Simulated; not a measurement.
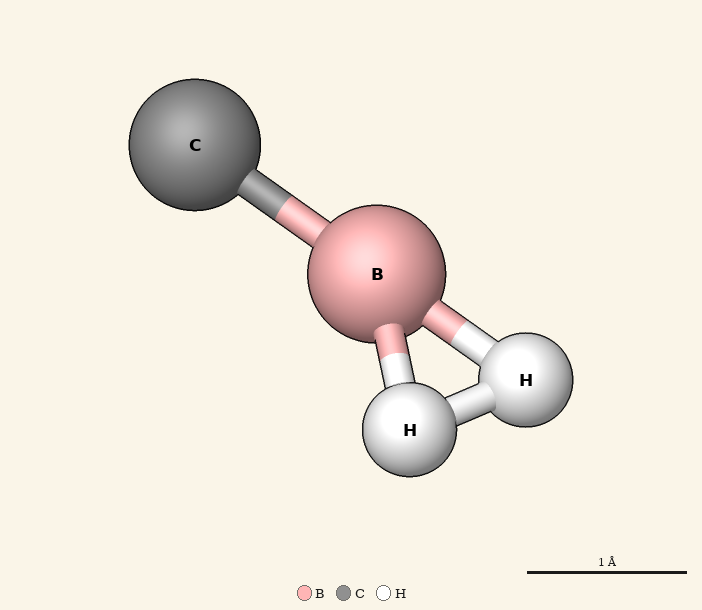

The structure as it stands in the input.

Input file:

```yaml
crystal:
  periodic: [false, false, false]
  atoms:
    - {symbol: B, position_ang: [0.251893, -0.535565, 0.360105]}
    - {symbol: C, position_ang: [-0.268312, 0.570124, -0.383253]}
    - {symbol: H, position_ang: [0.678392, -1.441787, 0.969171]}
    - {symbol: H, position_ang: [0.468590, -0.763565, 1.466251]}
basis:
  gaussian: {orbitals: def2-SVP}
total_charge: 1
hamiltonian: {xc: pbe, dispersion: d4}
relax: {f_tol: 0.03, max_steps: 250}
```

It was started with:

```sh
dft run in.yaml --threads 2 --pin off --events-out ev --progress --plain --max-ram 4352MiB
```

What the program printed (its end):

```
mean field -1726.98439279 eV, -63.4655058429 hartree, gradient 2.3e-10 eV, S^2 0.000000; 4 other end points of the search recorded, 0 dependent functions left out
the calculation of the forces begins
reference -1726.98441808 eV, -63.4655067722 hartree; 6, 6 occupied and 32, 32 virtual orbitals, 428 factors
Total energy: -1727.00716098 eV, -63.4663425584 hartree
Atom 0 at     0.494114    -1.158977     0.341421 Å, force     0.007452    -0.024405    -0.010815 eV/Å
Atom 1 at     0.056432     0.114356     0.881542 Å, force     0.004924    -0.007025    -0.002599 eV/Å
Atom 2 at     0.854850    -2.207924    -0.104544 Å, force    -0.002709     0.007564     0.003399 eV/Å
Atom 3 at    -0.274833     1.081752     1.293855 Å, force    -0.009667     0.023867     0.010014 eV/Å
Dipole moment:    -0.008358     0.024473     0.010971 e Å
```

Time and hardware: the calculation behind this (4 atoms in its input) took 16 s of wall time on 2 threads of Arm Neoverse V1. The host was shared, and the program was a development build.
